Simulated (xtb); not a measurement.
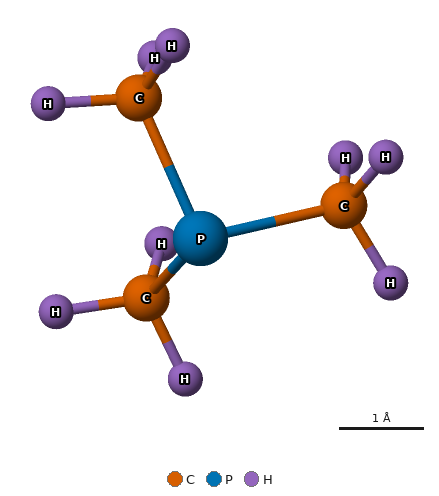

**Figure 1.** The structure as given in the input (ball-and-stick view, seen at a tilt).

**Run report: C3H9P, geometry relaxation (part 1 of 3)**

The run: geometry relaxation of C3H9P, SMILES CP(C)C. Method and program: GFN1-xTB (xtb 6.7.1 later snapshot).

The geometry comes from this level: PBE0-D4/def2-TZVP.

## The program's output
```
* xtb version 6.7.1
   ID    Z sym.   atoms
    1    6 C      1, 3, 4
    2   15 P      2
    3    1 H      5-13

           -------------------------------------------------
          |                Calculation Setup                |
           -------------------------------------------------

          program call               : xtb geom.xyz --ohess vtight --chrg 0 --gfn 1
          coordinate file            : geom.xyz
          omp threads                :                     1

           -------------------------------------------------
          |                 G F N 1 - x T B                 |
           -------------------------------------------------

      * Hamiltonian:
        H0-scaling (s, p, d)           1.850000    2.250000    2.000000
        zeta-weighting                 0.000000
      * Dispersion:
        s8                             2.400000
        a1                             0.630000
        a2                             5.000000
        s9                             0.000000
      * Repulsion:
        kExp                           1.500000
        rExp                           1.000000
      * Coulomb:
        alpha                          2.000000
        third order                    atomic
        anisotropic                    false
      * Halogen bond correction:
        rad-scale                      1.300000
        damping                        0.440000

          ...................................................
          :                      SETUP                      :
          :.................................................:
          :  # basis functions                  40          :
          :  # atomic orbitals                  39          :
          :  # shells                           27          :
          :  # electrons                        26          :
          :  # halogen bonds                     0          :
          :  max. iterations                   250          :
          :  Hamiltonian                  GFN1-xTB          :
          :  restarted?                      false          :
          :  GBSA solvation                  false          :
          :  PC potential                    false          :
          :  electronic temp.          300.0000000     K    :
          :  accuracy                    1.0000000          :
          :  -> integral cutoff          0.2500000E+02      :
          :  -> integral neglect         0.1000000E-07      :
          :  -> SCF convergence          0.1000000E-05 Eh   :
          :  -> wf. convergence          0.2000000E-04 e    :
          :  Broyden damping             0.4000000          :
          :  net charge                          0          :
          :  unpaired electrons                  0          :
          ...................................................

 iter      E             dE          RMSdq      gap      omega  full diag
   1    -13.9593387 -0.139593E+02  0.718E+00    5.68       0.0  T
   2    -13.9650211 -0.568232E-02  0.426E+00    5.89       1.0  T
   3    -13.7646768  0.200344E+00  0.290E+00    5.41       1.0  T
   4    -13.9853165 -0.220640E+00  0.632E-01    5.92       1.0  T
   5    -13.9922713 -0.695478E-02  0.192E-01    5.93       1.0  T
   6    -13.9934830 -0.121168E-02  0.188E-02    5.93       1.5  T
   7    -13.9934882 -0.518535E-05  0.149E-02    5.93       1.9  T
   8    -13.9934958 -0.758792E-05  0.703E-04    5.93      39.5  T
   9    -13.9934958 -0.152620E-07  0.159E-04    5.93     174.2  T
  10    -13.9934958 -0.848356E-09  0.718E-06    5.93    3862.0  T

   *** convergence criteria satisfied after 10 iterations ***

         #    Occupation            Energy/Eh            Energy/eV
      -------------------------------------------------------------
         1        2.0000           -0.7438820             -20.2421
       ...           ...                  ...                  ...
         7        2.0000           -0.5234642             -14.2442
         8        2.0000           -0.5087077             -13.8426
         9        2.0000           -0.5087035             -13.8425
        10        2.0000           -0.5012435             -13.6395
        11        2.0000           -0.4556682             -12.3994
        12        2.0000           -0.4556662             -12.3993
        13        2.0000           -0.3979998             -10.8301 (HOMO)
        14                         -0.1801983              -4.9034 (LUMO)
        15                         -0.1801947              -4.9033
        16                         -0.1224586              -3.3323
        17                         -0.0956396              -2.6025
        18                         -0.0956379              -2.6024
       ...                                ...                  ...
        39                          0.7545980              20.5337
      -------------------------------------------------------------
                  HL-Gap            0.2178015 Eh            5.9267 eV
             Fermi-level           -0.2890991 Eh           -7.8668 eV

 SCC (total)                   0 d,  0 h,  0 min,  0.014 sec
 SCC setup                      ...        0 min,  0.000 sec (  0.832%)
 Dispersion                     ...        0 min,  0.000 sec (  0.384%)
 classical contributions        ...        0 min,  0.000 sec (  0.099%)
 integral evaluation            ...        0 min,  0.003 sec ( 22.143%)
 iterations                     ...        0 min,  0.004 sec ( 30.333%)
 molecular gradient             ...        0 min,  0.006 sec ( 44.539%)
 printout                       ...        0 min,  0.000 sec (  1.556%)

         :::::::::::::::::::::::::::::::::::::::::::::::::::::
         ::                     SUMMARY                     ::
         :::::::::::::::::::::::::::::::::::::::::::::::::::::
         :: total energy             -13.822261036193 Eh    ::
         :: gradient norm              0.029080933583 Eh/a0 ::
         :: HOMO-LUMO gap              5.926681249529 eV    ::
         ::.................................................::
         :: SCC energy               -13.993495783307 Eh    ::
         :: -> electrostatic           0.000548755471 Eh    ::
         :: repulsion energy           0.175652047809 Eh    ::
         :: dispersion energy         -0.004417300695 Eh    ::
         :: halogen bond corr.         0.000000000000 Eh    ::
         :: add. restraining           0.000000000000 Eh    ::
         :: total charge              -0.000000000000 e     ::
         :::::::::::::::::::::::::::::::::::::::::::::::::::::

      -----------------------------------------------------------
     |                   =====================                   |
     |                        A N C O P T                        |
     |                   =====================                   |
     |               Approximate Normal Coordinate               |
     |                Rational Function Optimizer                |
      -----------------------------------------------------------

          ...................................................
          :                      SETUP                      :
          :.................................................:
          :   optimization level         verytight          :
          :   max. optcycles                   260          :
          :   ANC micro-cycles                  20          :
          :   degrees of freedom                33          :
          :.................................................:
          :   RF solver                   davidson          :
          :   write xtbopt.log                true          :
          :   linear?                        false          :
          :   energy convergence         0.1000000E-06 Eh   :
          :   grad. convergence          0.2000000E-03 Eh/α :
          :   maximum RF displ.          1.0000000          :
          :   Hlow (freq-cutoff)         0.1000000E-01      :
          :   Hmax (freq-cutoff)         5.0000000          :
          :   S6 in model hess.         20.0000000          :
          ...................................................

generating ANC from exact Hessian ...
Using Lindh-Hessian (1995)
 Shifting diagonal of input Hessian by    5.3987479871237722E-003
 Lowest  eigenvalues of input Hessian
    0.000000    0.000000    0.000000    0.000000    0.000000    0.000000
    0.010000    0.010000    0.010309    0.011261    0.011261    0.013878
    0.047849    0.048476    0.048476    0.048504    0.049667    0.049668
 Highest eigenvalues
    1.065471    1.074569    1.074580    1.086153    1.086171    1.092069

........................................................................
.............................. CYCLE    1 ..............................
........................................................................

 iter      E             dE          RMSdq      gap      omega  full diag
   1    -13.9934958 -0.139935E+02  0.962E-07    5.93       0.0  T
   2    -13.9934958 -0.177636E-13  0.955E-07    5.93   29047.7  T
   3    -13.9934958  0.532907E-14  0.114E-07    5.93  100000.0  T
     SCC iter.                  ...        0 min,  0.001 sec
     gradient                   ...        0 min,  0.012 sec
 * total energy  :   -13.8222610 Eh     change       -0.2877698E-12 Eh
   gradient norm :     0.0290809 Eh/α   predicted     0.0000000E+00 (-100.00%)
   displ. norm   :     0.1315324 α      lambda       -0.2213673E-02
   maximum displ.:     0.0817424 α      in ANC's #6, #21, #13, ...

........................................................................
.............................. CYCLE    2 ..............................
........................................................................

 iter      E             dE          RMSdq      gap      omega  full diag
   1    -13.9927320 -0.139927E+02  0.111E-01    5.91       0.0  T
   2    -13.9927158  0.161768E-04  0.509E-02    5.91       1.0  T
   3    -13.9928041 -0.883235E-04  0.552E-02    5.91       1.0  T
   4    -13.9928459 -0.417371E-04  0.242E-03    5.91      11.5  T
   5    -13.9928460 -0.887816E-07  0.399E-04    5.91      69.5  T
   6    -13.9928460 -0.147678E-08  0.130E-04    5.91     212.7  T
   7    -13.9928460 -0.686526E-10  0.863E-06    5.91    3214.1  T
     SCC iter.                  ...        0 min,  0.003 sec
     gradient                   ...        0 min,  0.006 sec
 * total energy  :   -13.8233586 Eh     change       -0.1097534E-02 Eh
   gradient norm :     0.0099643 Eh/α   predicted    -0.1125985E-02 (   2.59%)
   displ. norm   :     0.0845069 α      lambda       -0.3936208E-03
   maximum displ.:     0.0619923 α      in ANC's #7, #6, #25, ...

........................................................................
.............................. CYCLE    3 ..............................
........................................................................

 iter      E             dE          RMSdq      gap      omega  full diag
   1    -13.9922250 -0.139922E+02  0.112E-02    5.86       0.0  T
   2    -13.9922246  0.432159E-06  0.167E-02    5.86       1.7  T
   3    -13.9922270 -0.241577E-05  0.120E-02    5.86       2.3  T
   4    -13.9922282 -0.112915E-05  0.893E-04    5.86      31.0  T
   5    -13.9922282 -0.522169E-08  0.546E-05    5.86     508.2  T
   6    -13.9922282 -0.422951E-11  0.311E-05    5.86     891.7  T
     SCC iter.                  ...        0 min,  0.002 sec
     gradient                   ...        0 min,  0.007 sec
 * total energy  :   -13.8235671 Eh     change       -0.2085547E-03 Eh
   gradient norm :     0.0036830 Eh/α   predicted    -0.1982154E-03 (  -4.96%)
   displ. norm   :     0.0159033 α      lambda       -0.3604939E-04
   maximum displ.:     0.0111037 α      in ANC's #6, #21, #25, ...

........................................................................
.............................. CYCLE    4 ..............................
........................................................................

 iter      E             dE          RMSdq      gap      omega  full diag
   1    -13.9919443 -0.139919E+02  0.522E-03    5.85       0.0  T
   2    -13.9919443 -0.128900E-08  0.260E-03    5.85      10.7  T
   3    -13.9919443  0.776596E-07  0.225E-03    5.85      12.3  T
   4    -13.9919444 -0.922268E-07  0.377E-04    5.85      73.5  T
   5    -13.9919444 -0.251750E-08  0.222E-05    5.85    1247.2  T
   6    -13.9919444 -0.543920E-11  0.138E-06    5.85   20164.2  T
     SCC iter.                  ...        0 min,  0.002 sec
     gradient                   ...        0 min,  0.006 sec
 * total energy  :   -13.8235889 Eh     change       -0.2172637E-04 Eh
   gradient norm :     0.0008727 Eh/α   predicted    -0.1803077E-04 ( -17.01%)
   displ. norm   :     0.0087357 α      lambda       -0.2295038E-05
   maximum displ.:     0.0073184 α      in ANC's #6, #21, #25, ...

........................................................................
.............................. CYCLE    5 ..............................
........................................................................

 iter      E             dE          RMSdq      gap      omega  full diag
   1    -13.9920719 -0.139921E+02  0.229E-03    5.85       0.0  T
   2    -13.9920719 -0.383105E-09  0.102E-03    5.85      27.2  T
   3    -13.9920719  0.127416E-07  0.116E-03    5.85      24.0  T
   4    -13.9920719 -0.230156E-07  0.160E-04    5.85     172.8  T
   5    -13.9920719 -0.306606E-09  0.366E-06    5.85    7569.6  T
     SCC iter.                  ...        0 min,  0.002 sec
     gradient                   ...        0 min,  0.006 sec
 * total energy  :   -13.8235898 Eh     change       -0.9600398E-06 Eh
   gradient norm :     0.0003815 Eh/α   predicted    -0.1146297E-05 (  19.40%)
   displ. norm   :     0.0022311 α      lambda       -0.3325419E-06
   maximum displ.:     0.0015286 α      in ANC's #6, #21, #7, ...

........................................................................
.............................. CYCLE    6 ..............................
........................................................................
```

Cost: the xtb run behind this (13 atoms in its input) needed 1.1 s on one thread of Arm Neoverse N1. The command was `xtb geom.xyz --ohess vtight --chrg 0 --gfn 1 > geom.out 2> xtb.err`. The host was shared with other jobs.
